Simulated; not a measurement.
# Electron bands of 1T-SbTeI monolayer

1T-SbTeI monolayer, a = 4.240 Å in the plane. These bands were computed with PBE (a plane-wave cutoff of 420 eV and 12 × 12 × 1 k-points). Zero is the top of the valence band.

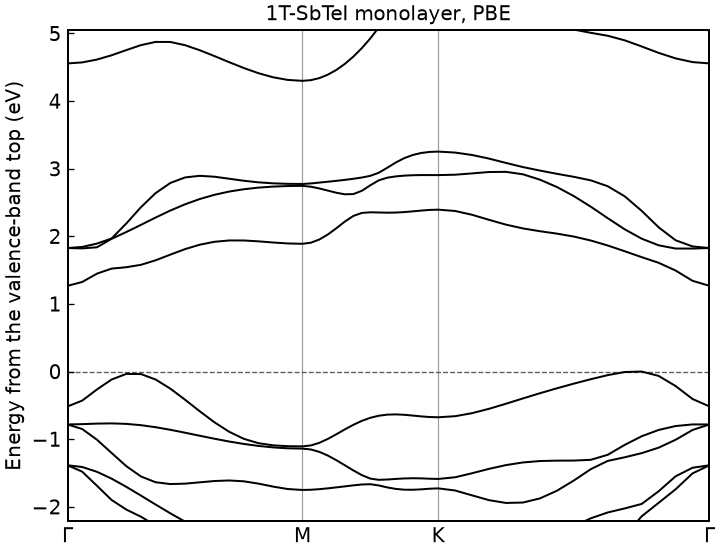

**Where on the path does the valence band peak?** Between Γ and K (about 25 % of the way from Γ).

**Where is the bottom of the conduction band?** At Γ.

**Is the gap on this path direct, and how large is it?** Indirect, 1.27 eV; the smallest vertical gap is 1.58 eV.

Gaps from PBE tend to fall short of measured ones, often by a third or more. Spin–orbit coupling is left out.

Measured cost: 17 s on 4 threads of Arm Neoverse V1, shared host (SCF, bands and DOS, PBE-D3(BJ), SbTeI, 3 atoms, k-mesh 12×12×1, cutoff 420 eV).
